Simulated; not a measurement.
**Run report: Si$_{2}$H$_{3}$F$_{3}$ (charge +1), geometry relaxation**

- system: Si$_{2}$H$_{3}$F$_{3}$, charge +1, multiplicity 2
- method: r2SCAN/def2-SVP, UKS

The geometry comes from this level: PBE0-D4/def2-TZVP. Figures and captions count atoms from 1; the log counts them from 0 in places.

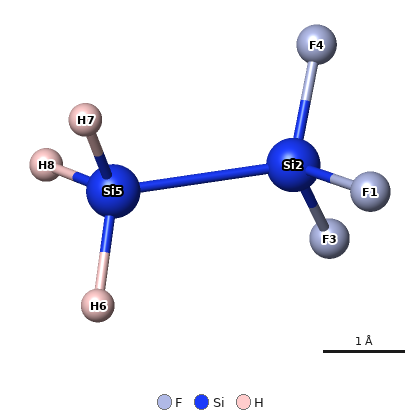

Fig. 1: The starting structure (ball-and-stick view, seen at a tilt; atoms are numbered from 1 in the order of the input). Bond lengths as drawn: F–Si 1.58 Å, H–Si 1.48 Å and Si–Si 2.33 Å.

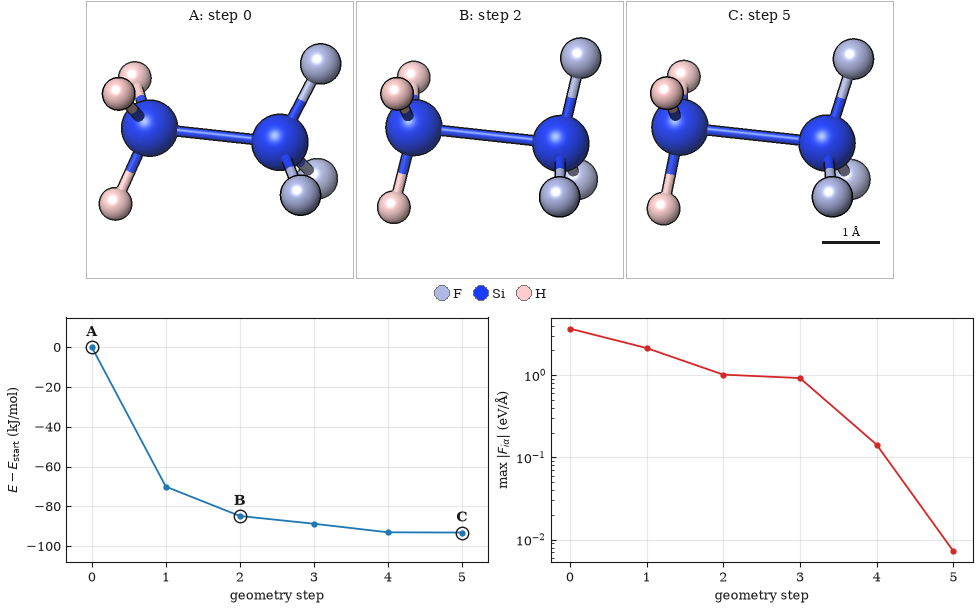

Fig. 2: Frames of the relaxation (ball-and-stick view, seen at a tilt) above the curves, on which the letters mark them (the first geometry is step 0 here and step 1 in the log).

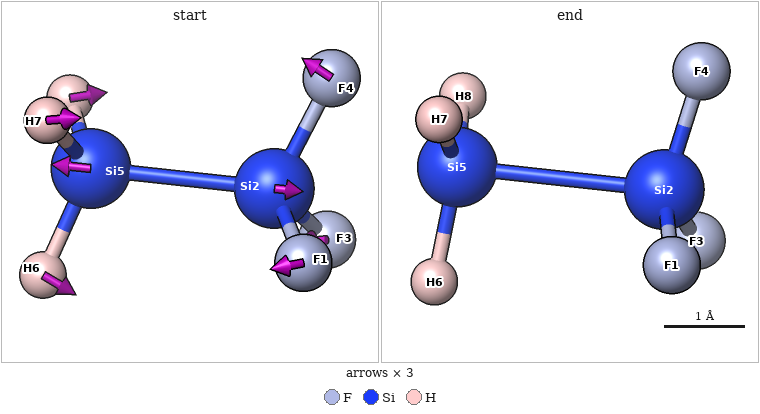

Fig. 3: Before (left) and after (right) the relaxation, at one scale (ball-and-stick view, seen at a tilt). The pink arrows give the displacements, magnified 3 times. The atom that moves furthest after the best rigid fit is Si5 (0.17 Å). By element the largest moves are Si 0.17 Å, H 0.17 Å, F 0.15 Å. Among the contacts that change: Si2–Si5 2.328 → 2.628 Å, F1–Si2 1.582 → 1.574 Å. Among the angles that change: Si2–Si5–H6 108.7° → 95.9°, F1–Si2–Si5 111.9° → 102.0°, F1–Si2–F3 107.0° → 115.8°. Over 5 geometry steps the energy falls by 93.2 kJ/mol. The largest force component goes from 3.7 to 0.0073 eV/Å. (Atoms are counted from 1 in the order of the input.)

The input that produced these results follows, with the program's output.

The input
```yaml
crystal:
  periodic: [false, false, false]
  atoms:
    - {symbol: F, position_ang: [1.310500, -1.060500, 1.504800]}
    - {symbol: Si, position_ang: [0.534400, -0.990500, 0.128500]}
    - {symbol: F, position_ang: [-0.479300, -2.204500, 0.107900]}
    - {symbol: F, position_ang: [1.595600, -1.255900, -1.013900]}
    - {symbol: Si, position_ang: [-0.550700, 1.050400, -0.152600]}
    - {symbol: H, position_ang: [-1.525600, 1.227900, 0.951900]}
    - {symbol: H, position_ang: [0.460600, 2.135800, -0.122800]}
    - {symbol: H, position_ang: [-1.253300, 1.040400, -1.459500]}
basis:
  gaussian:
    orbitals: def2-SVP
total_charge: 1
magnetization:
  spin_polarized: true
  initial_magnetization: 1
hamiltonian:
  xc: r2scan
relax: {}
```

Command:
```bash
dft run in.yaml --threads 1 --pin off --max-ram 3480MiB --events-out events.jsonl --progress --plain --runs-dir runs
```

What the program printed
```
The last accepted step is kept in runs//last_step.txt (removed where the run ends without a failure and the disk answers)
Functional definition: r2SCAN
  name "r2SCAN"
  parameter k0 = 0.174
  parameter k1 = 0.065
  parameter a1 = 4.9479
  exchange = r2scan_x(k0 = k0, k1 = k1, a1 = a1)
  correlation = r2scan_c
1010 factors; their error is unknown
mean field evaluation 1: about -23920.7049 eV, gradient 5.9e1 eV
mean field evaluation 2: about -23860.3615 eV, gradient 1.4e2 eV
mean field evaluation 4: about -23931.7133 eV, gradient 4.7e0 eV
mean field evaluation 8: about -23931.8441 eV, gradient 1.5e-1 eV
mean field evaluation 16: about -23931.7562 eV, gradient 3.6e-4 eV
mean field evaluation 32: about -23931.7354 eV, gradient 1.0e0 eV
mean field -23931.75623201 eV, -879.4758199994 hartree, gradient 3.9e-5 eV, S^2 0.753446; 5 other end points of the search recorded, 0 dependent functions left out
the calculation of the forces begins
reference -23931.75624212 eV, -879.4758203710 hartree; 29, 28 occupied and 64, 65 virtual orbitals, 1010 factors
relax step   1: F+E_penalty+E_count = -23931.75623201 eV  Δ(F+E_penalty+E_count) = +0.000e0 eV  max|allowed force component| = 3.684e0 eV/Å  Δτ_max = 0.0000 Å  (111 SCF iters, accepted)
these checks for a lower state are left out or cut short: starts, cluster_reference, orbital_swaps, neighbouring_geometries, increment
1010 factors; their error is unknown
mean field -23932.48277468 eV, -879.5025199500 hartree, gradient 1.4e-5 eV, S^2 0.754092; 0 other end points of the search recorded, 0 dependent functions left out
the calculation of the forces begins
reference -23932.48278489 eV, -879.5025203253 hartree; 29, 28 occupied and 64, 65 virtual orbitals, 1010 factors
relax step   2: F+E_penalty+E_count = -23932.48277468 eV  Δ(F+E_penalty+E_count) = -7.265e-1 eV  max|allowed force component| = 2.140e0 eV/Å  Δτ_max = 0.1910 Å  (39 SCF iters, accepted)
these checks for a lower state are left out or cut short: starts, cluster_reference, orbital_swaps, neighbouring_geometries, increment
1010 factors; their error is unknown
mean field -23932.63567035 eV, -879.5081387623 hartree, gradient 1.5e-5 eV, S^2 0.753242; 0 other end points of the search recorded, 0 dependent functions left out
the calculation of the forces begins
reference -23932.63568076 eV, -879.5081391446 hartree; 29, 28 occupied and 64, 65 virtual orbitals, 1010 factors
relax step   3: F+E_penalty+E_count = -23932.63567035 eV  Δ(F+E_penalty+E_count) = -1.529e-1 eV  max|allowed force component| = 1.017e0 eV/Å  Δτ_max = 0.2000 Å  (37 SCF iters, accepted)
these checks for a lower state are left out or cut short: starts, cluster_reference, orbital_swaps, neighbouring_geometries, increment
1010 factors; their error is unknown
mean field evaluation 64: about -23932.6759 eV, gradient 1.6e-4 eV
mean field -23932.67594496 eV, -879.5096188270 hartree, gradient 1.7e-5 eV, S^2 0.753203; 0 other end points of the search recorded, 0 dependent functions left out
the calculation of the forces begins
reference -23932.67595545 eV, -879.5096192123 hartree; 29, 28 occupied and 64, 65 virtual orbitals, 1010 factors
relax step   4: F+E_penalty+E_count = -23932.67594496 eV  Δ(F+E_penalty+E_count) = -4.027e-2 eV  max|allowed force component| = 9.229e-1 eV/Å  Δτ_max = 0.0684 Å  (34 SCF iters, accepted)
these checks for a lower state are left out or cut short: starts, cluster_reference, orbital_swaps, neighbouring_geometries, increment
1010 factors; their error is unknown
mean field -23932.72062220 eV, -879.5112606850 hartree, gradient 6.7e-6 eV, S^2 0.753634; 0 other end points of the search recorded, 0 dependent functions left out
the calculation of the forces begins
reference -23932.72063251 eV, -879.5112610642 hartree; 29, 28 occupied and 64, 65 virtual orbitals, 1010 factors
relax step   5: F+E_penalty+E_count = -23932.72062220 eV  Δ(F+E_penalty+E_count) = -4.468e-2 eV  max|allowed force component| = 1.431e-1 eV/Å  Δτ_max = 0.1003 Å  (34 SCF iters, accepted)
these checks for a lower state are left out or cut short: starts, cluster_reference, orbital_swaps, neighbouring_geometries, increment
1010 factors; their error is unknown
mean field -23932.72196620 eV, -879.5113100761 hartree, gradient 2.3e-5 eV, S^2 0.753630; 0 other end points of the search recorded, 0 dependent functions left out
the calculation of the forces begins
reference -23932.72197653 eV, -879.5113104559 hartree; 29, 28 occupied and 64, 65 virtual orbitals, 1010 factors
relax step   6: F+E_penalty+E_count = -23932.72196620 eV  Δ(F+E_penalty+E_count) = -1.344e-3 eV  max|allowed force component| = 7.274e-3 eV/Å  Δτ_max = 0.0097 Å  (33 SCF iters, accepted)
1010 factors; their error is unknown
mean field evaluation 96: about -23932.7220 eV, gradient 1.4e-3 eV
mean field -23932.72196620 eV, -879.5113100761 hartree, gradient 2.3e-5 eV, S^2 0.753630; 1 other end points of the search recorded, 0 dependent functions left out
the calculation of the forces begins
reference -23932.72197653 eV, -879.5113104559 hartree; 29, 28 occupied and 64, 65 virtual orbitals, 1010 factors
Total energy: -23932.72197653 eV, -879.5113104559 hartree
Atom 0 at     1.272565    -0.920386     1.552741 Å, force     0.002996    -0.001017     0.004820 eV/Å
Atom 1 at     0.593570    -1.101629     0.144060 Å, force    -0.000167     0.000408    -0.000005 eV/Å
Atom 2 at    -0.605942    -2.119553     0.087192 Å, force    -0.003405    -0.005927     0.000269 eV/Å
Atom 3 at     1.570736    -1.124341    -1.089981 Å, force     0.004946    -0.002148    -0.004359 eV/Å
Atom 4 at    -0.631293     1.201853    -0.173567 Å, force     0.003419    -0.006239     0.001035 eV/Å
Atom 5 at    -1.492870     1.083702     1.027562 Å, force     0.000172     0.005923    -0.004982 eV/Å
Atom 6 at     0.592065     2.036722    -0.100223 Å, force    -0.007274     0.002531    -0.000964 eV/Å
Atom 7 at    -1.206630     0.886732    -1.503484 Å, force    -0.000687     0.006470     0.004186 eV/Å
Dipole moment:    -0.460027     0.865303    -0.119098 e Å
```

Trajectory as extended XYZ (Å, eV, eV/Å), 6 frames, from step=1 to step=6
```
8
Properties=species:S:1:pos:R:3:forces:R:3 step=1 energy=-23931.75623
F     1.3105   -1.0605    1.5048   -0.2135   0.9247   0.3870
Si    0.5344   -0.9905    0.1285    1.9547  -3.6836   0.5035
F    -0.4793   -2.2045    0.1079   -0.8835   0.4983  -0.1385
F     1.5956   -1.2559   -1.0139   -0.1086   0.8517  -0.5581
Si   -0.5507    1.0504   -0.1526   -1.6370   3.0779  -0.4230
H    -1.5256    1.2279    0.9519    0.0691  -0.6288   0.4268
H     0.4606    2.1358   -0.1228    0.6682  -0.3546   0.1030
H    -1.2533    1.0404   -1.4595    0.1507  -0.6855  -0.3007
8
Properties=species:S:1:pos:R:3:forces:R:3 step=2 energy=-23932.48278
F     1.2778   -0.9623    1.5274   -0.3075   0.5267  -0.1233
Si    0.5319   -0.9859    0.1278    1.1364  -2.1398   0.2943
F    -0.5593   -2.1365    0.0936   -0.2399   0.5706  -0.0715
F     1.5705   -1.1629   -1.0579   -0.3186   0.5342  -0.0294
Si   -0.6255    1.1912   -0.1720   -0.4136   0.7773  -0.1074
H    -1.5144    1.0738    1.0640    0.4216   0.0295  -0.5648
H     0.6315    2.0547   -0.0972   -0.5647  -0.4213  -0.0310
H    -1.2202    0.8711   -1.5414    0.2864   0.1227   0.6330
8
Properties=species:S:1:pos:R:3:forces:R:3 step=3 energy=-23932.63567
F     1.2540   -0.8740    1.5577    0.2655  -0.2923   0.2438
Si    0.6252   -1.1611    0.1522   -0.5447   1.0165  -0.1458
F    -0.6393   -2.0828    0.0805    0.0042  -0.4589   0.0362
F     1.5549   -1.0799   -1.1059    0.3047  -0.3216  -0.1268
Si   -0.5981    1.1393   -0.1649   -0.0945   0.1782  -0.0245
H    -1.4783    1.0861    1.0071   -0.1544  -0.0967   0.2774
H     0.5709    2.0229   -0.1016    0.3098   0.1156   0.0261
H    -1.1972    0.8926   -1.4807   -0.0906  -0.1408  -0.2865
8
Properties=species:S:1:pos:R:3:forces:R:3 step=4 energy=-23932.67594
F     1.2810   -0.9289    1.5616    0.1790  -0.1884   0.1715
Si    0.6357   -1.1811    0.1551   -0.4949   0.9229  -0.1285
F    -0.6072   -2.1348    0.0883   -0.0087  -0.3081   0.0230
F     1.5808   -1.1335   -1.0952    0.2095  -0.2097  -0.0965
Si   -0.6299    1.1993   -0.1733    0.0317  -0.0593   0.0084
H    -1.5086    1.1234    1.0154    0.0013  -0.0607   0.0482
H     0.5645    2.0710   -0.1062    0.0711  -0.0290   0.0104
H    -1.2242    0.9277   -1.5014    0.0112  -0.0677  -0.0365
8
Properties=species:S:1:pos:R:3:forces:R:3 step=5 energy=-23932.72062
F     1.2731   -0.9244    1.5504   -0.0093   0.0448   0.0210
Si    0.5890   -1.0932    0.1427    0.0758  -0.1431   0.0183
F    -0.6012   -2.1222    0.0878   -0.0439   0.0227  -0.0066
F     1.5713   -1.1289   -1.0870   -0.0043   0.0410  -0.0280
Si   -0.6315    1.2024   -0.1735   -0.0088   0.0166  -0.0021
H    -1.4917    1.0849    1.0253   -0.0297  -0.0025   0.0399
H     0.5893    2.0361   -0.1003    0.0402   0.0295   0.0022
H    -1.2060    0.8884   -1.5010   -0.0201  -0.0090  -0.0448
8
Properties=species:S:1:pos:R:3:forces:R:3 step=6 energy=-23932.72197
F     1.2726   -0.9204    1.5527    0.0030  -0.0010   0.0048
Si    0.5936   -1.1016    0.1441   -0.0002   0.0004   0.0000
F    -0.6059   -2.1196    0.0872   -0.0034  -0.0059   0.0003
F     1.5707   -1.1243   -1.0900    0.0049  -0.0021  -0.0044
Si   -0.6313    1.2019   -0.1736    0.0034  -0.0062   0.0010
H    -1.4929    1.0837    1.0276    0.0002   0.0059  -0.0050
H     0.5921    2.0367   -0.1002   -0.0073   0.0025  -0.0010
H    -1.2066    0.8867   -1.5035   -0.0007   0.0065   0.0042
```

Results in brief

- outcome: converged
- total energy: −879.511310 hartree
- basis functions: 93
- largest force: 0.008 eV/Å
- ⟨S²⟩: 0.754
- SCF solution under orbital rotations: stable
- hardware: 1 thread of Arm Neoverse V2, 24 GiB of memory available, shared host
- wall time: 68 s
- peak memory: 0.21 GiB
